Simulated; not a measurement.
# InAs seen along its three axes

InAs, tetragonal, space group P4₂/mnm (No. 136), with a = 7.453 Å and c = 4.327 Å. This is the relaxed structure, by r²SCAN.

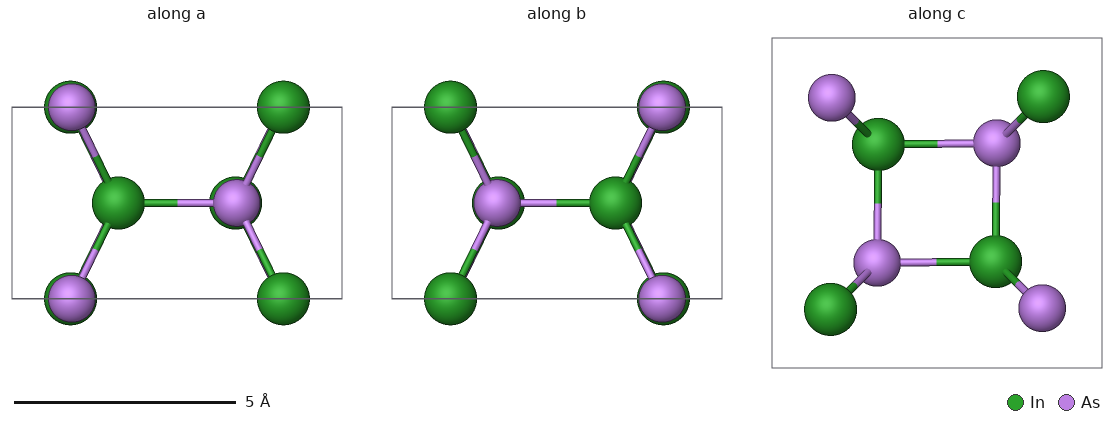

Down c the outline of the cell is a square, 7.45 Å on a side. The other two views show the cell's height c = 4.33 Å.

Atoms that lie behind one another merge in such a view: the 12 balls drawn show at 6 places down a, 6 places down b and 8 places down c.

This arrangement was built for the calculation; it isn't taken from a measured crystal.

Measured cost: 8.1 min on 4 threads of Intel Xeon Platinum 8375C at 2.90GHz (Ice Lake), shared host (cell relaxation, r2SCAN, InAs, 8 atoms, k-mesh 8×6×6, cutoff 500 eV).
